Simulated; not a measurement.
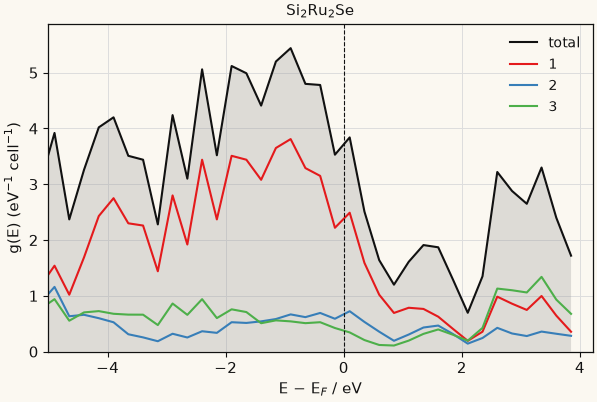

Density of states. Energies are counted from the Fermi level. The partial curves are projected on Löwdin-orthogonalised atomic shells.

Structure: Si₂Ru₂Se, space group P1 (No. 1), 5 atoms in the cell, a cell with substituted atoms.

DFT with PBE, PAW plane waves, no spin polarisation, 5×5×4 k mesh.

Q: The numbered curves are projections. Which is which? The candidates: Ru 4d, Se 4p, Si 3p.

A: 1 is Ru 4d; 2 is Se 4p; 3 is Si 3p.

Q: Metal or insulator, and how many states lie at the Fermi level?

A: It is a metal. The density of states at the Fermi level is about 3.7 per eV and cell (mean within 0.25 eV), or 0.74 per atom.

The structure was built from a prototype or by substitution, so it need not be a known phase. The atoms aren't at rest in this cell (largest force 5.3 eV/Å), so the relaxed material can differ. The cell is at 27 GPa in this functional.

Time and hardware: the run behind this (5 atoms in its input) took 2.7 s (wall time) on 2 threads (processor not recorded). The program was a development build.
